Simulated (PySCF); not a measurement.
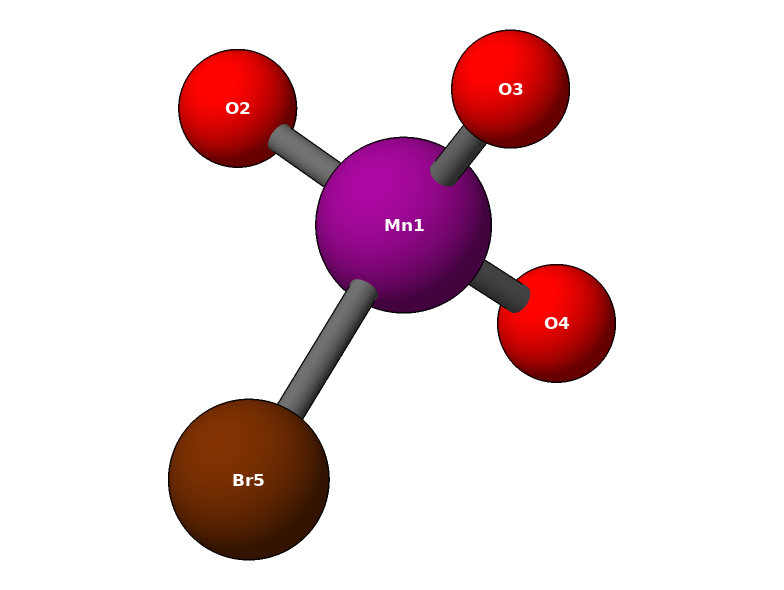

The questions are on Mulliken charges. Charge 0, singlet. The geometry was computed by an optimisation with PBE0/def2-SVP. Method: RKS-based PBE0, Mn def2-SVP, O def2-SVP, Br def2-SVP; non-relativistic; density fitting (PySCF 2.14.0).

Give the Mulliken charges atom by atom.

```json
{"atom": "Mn1", "value (e)": "0.91"}
{"atom": "O2", "value (e)": "−0.29"}
{"atom": "O3", "value (e)": "−0.29"}
{"atom": "O4", "value (e)": "−0.29"}
{"atom": "Br5", "value (e)": "−0.05"}
```

Mulliken values depend strongly on the basis set and can even reverse the polarity of a bond. The search tried a few shapes and spins; others may lie lower.

Cost: the PySCF run behind this (5 atoms in its input) took 45 s (wall time) on 4 threads (processor not recorded).
